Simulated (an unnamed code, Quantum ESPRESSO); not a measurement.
# How much vacuum between periodic slabs? 12 systems

How wide must the gap between images be before the potential in its middle is the vacuum level?

Set-up. Quantum ESPRESSO 7.5, PBE; structures as built, not relaxed; periodic boundaries. The level is the vacuum level over the Fermi level, or over the highest filled level of the mesh where there is a gap. The pseudopotential set stands with each system; sheets are single layers. Cells with 24 down to 8 Å between the outer atoms of neighbouring images; the level is read mid-gap.

What came out:

```
               system  level at 24 Å (eV)  narrowest settled gap (Å)  error at the narrowest gap run (meV)  CPU time there over the widest's
1T-NiSe2 [PseudoDojo]                5.06                         10                                   −23                              0.25
1T-NiTe2 [PseudoDojo]                4.28                         10                                   −48                              0.28
       1T-PdS2 [GBRV]                6.07                          8                                    −9                              0.29
      1T-PdTe2 [SG15]                4.79                         10                                   −40                              0.30
       1T-PtS2 [GBRV]                5.91                          8                                    −6                              0.28
1T-PtSe2 [PseudoDojo]                5.48                          8                                   −16                              0.37
      1T-PtTe2 [GBRV]                4.82                         10                                   −30                              0.30
      1T-SiSe2 [GBRV]                5.07                         10                                   −26                              0.25
       1T-SnI2 [SG15]                4.13                          8                                   +12                              0.25
       1T-SnO2 [GBRV]                7.87                          8                                     0                              0.22
      1T-SnSe2 [SSSP]                5.87                          8                                   −11                              0.32
      1T-TiTe2 [SG15]                4.88                          8                                   −17                              0.33
```

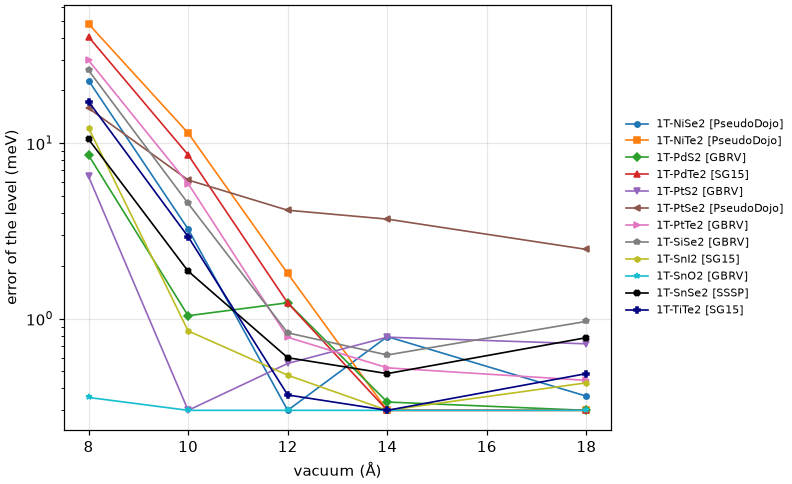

Size of the level's error against the width of the vacuum; errors under 0.3 meV are drawn at 0.3.

**Reading.** Within 20 meV, the gap can shrink to 8 Å for 7 systems, and to no less than 10 Å for 1T-NiSe2, 1T-NiTe2, 1T-PdTe2 and 1T-PtTe2 and others. At the narrowest gap the level lies over 3 meV lower in 10 systems and as much higher in 1.

**Limits.** Unrelaxed model sheets can be far from their real structures. Errors of a few meV are within the SCF slack. Slabs with a dipole would need a correction besides. CPU times come from shared hosts of several kinds and are rough. Magnetic sheets, graphene and its kin, series that mix a Fermi level with a valence top, and 2H sheets in mesh series are left out of these tables, since their level hangs on where the mesh or the smearing puts the zero.

Wall times in the study that this comes from, which may hold more runs than are used here (PBE, 3 atoms), on shared hosts:

| program | run | formula | k-mesh | cutoff | hardware | runs | wall time |
| --- | --- | --- | --- | --- | --- | --- | --- |
| Quantum ESPRESSO's pw.x | SCF | NiSe2; Te2Pt; TiTe2 | 6×6×1 to 12×12×1 | 40 Ry to 90 Ry | 4 MPI ranks of Arm Neoverse V2 | 18 | 4.1 s to 1.9 min each |
| Quantum ESPRESSO's pp.x | post-processing | NiSe2; Te2Pt; TiTe2 | – | – | 4 MPI ranks of Arm Neoverse V2 | 18 | 0.67 to 1 s each |
| Quantum ESPRESSO's pw.x | SCF | various | 6×6×1 to 12×12×1 | 40 Ry to 90 Ry | 4 MPI ranks of Arm Neoverse V1 | 24 | 11 to 67 s each |
| Quantum ESPRESSO's pp.x | post-processing | various | – | – | 4 MPI ranks of Arm Neoverse V1 | 24 | 0.72 to 1.1 s each |
| Quantum ESPRESSO's pw.x | SCF | PdS2 | 12×12×1 | 40 Ry | 4 MPI ranks of Intel Xeon Platinum 8259CL at 2.50GHz (Skylake/Cascade Lake) | 6 | 12 to 41 s each |
| Quantum ESPRESSO's pp.x | post-processing | PdS2 | – | – | 4 MPI ranks of Intel Xeon Platinum 8259CL at 2.50GHz (Skylake/Cascade Lake) | 6 | 1.4 to 1.6 s each |
| Quantum ESPRESSO's pw.x | SCF | SiSe2 | 12×12×1 | 40 Ry | 4 MPI ranks of Intel Xeon 6975P-C (Granite Rapids) | 6 | 4.7 to 18 s each |
| Quantum ESPRESSO's pp.x | post-processing | SiSe2 | – | – | 4 MPI ranks of Intel Xeon 6975P-C (Granite Rapids) | 6 | 1.1 to 1.3 s each |
| Quantum ESPRESSO's pw.x | SCF | SnI2 | 6×6×1 | 60 Ry | 4 MPI ranks of Intel Xeon Platinum 8375C at 2.90GHz (Ice Lake) | 6 | 14 to 56 s each |
| Quantum ESPRESSO's pp.x | post-processing | SnI2 | – | – | 4 MPI ranks of Intel Xeon Platinum 8375C at 2.90GHz (Ice Lake) | 6 | 1 to 1.4 s each |
| Quantum ESPRESSO's pw.x | SCF | SnO2 | 12×12×1 | 40 Ry | 4 MPI ranks of Intel Xeon Platinum 8488C (Sapphire Rapids) | 6 | 7 to 32 s each |
| Quantum ESPRESSO's pp.x | post-processing | SnO2 | – | – | 4 MPI ranks of Intel Xeon Platinum 8488C (Sapphire Rapids) | 6 | 1.2 to 1.4 s each |
| Quantum ESPRESSO's pw.x | SCF | SnSe2 | 6×6×1 | 45 Ry | 4 MPI ranks of AMD EPYC 9R45 (Zen 5) | 6 | 5.1 to 16 s each |
| Quantum ESPRESSO's pp.x | post-processing | SnSe2 | – | – | 4 MPI ranks of AMD EPYC 9R45 (Zen 5) | 6 | 1.2 to 1.6 s each |

Each time is that of one step. Some steps read the files of earlier runs, which need not all be listed here.

[Logs are printed without paths, hosts, clocks, repeated set-up lines and the standing remarks that a program may print on its own settings, such as how far it seeks lower states.]
